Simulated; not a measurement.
# The band structure of WSeS

A single layer of WSeS with a hexagonal cell, 3.2 Å from its lowest to its highest nuclei; a = 3.185 Å in the plane. These bands were calculated with the LDA functional (a plane-wave cutoff of 420 eV and 9 × 9 × 1 k-points). Dots are the computed points. Zero is the top of the valence band.

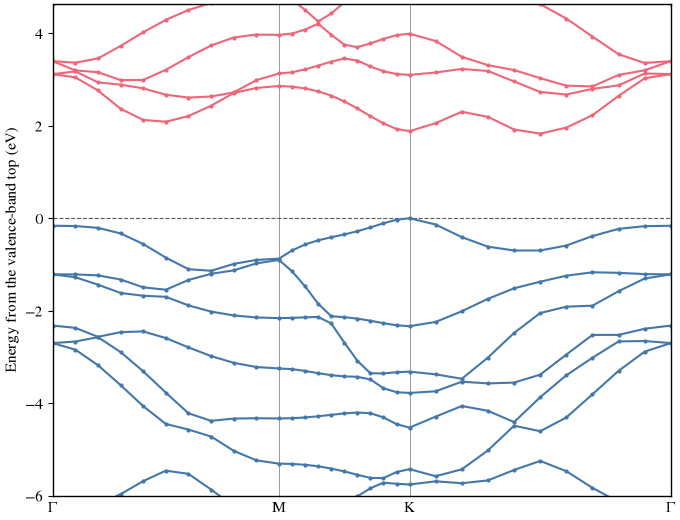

Along this path the valence-band top lies at K and the conduction-band bottom between Γ and K (about 50 % of the way from Γ). The gap between them is 1.83 eV and indirect; the smallest vertical gap is 1.88 eV, at K. Gaps from LDA tend to fall short of measured ones, often by a third or more. Spin–orbit coupling is left out.

Cost of the run (SCF and bands, LDA, WSeS, 3 atoms, k-mesh 9×9×1, cutoff 420 eV): 4.4 s of wall time on 4 threads of Arm Neoverse V2, shared host.
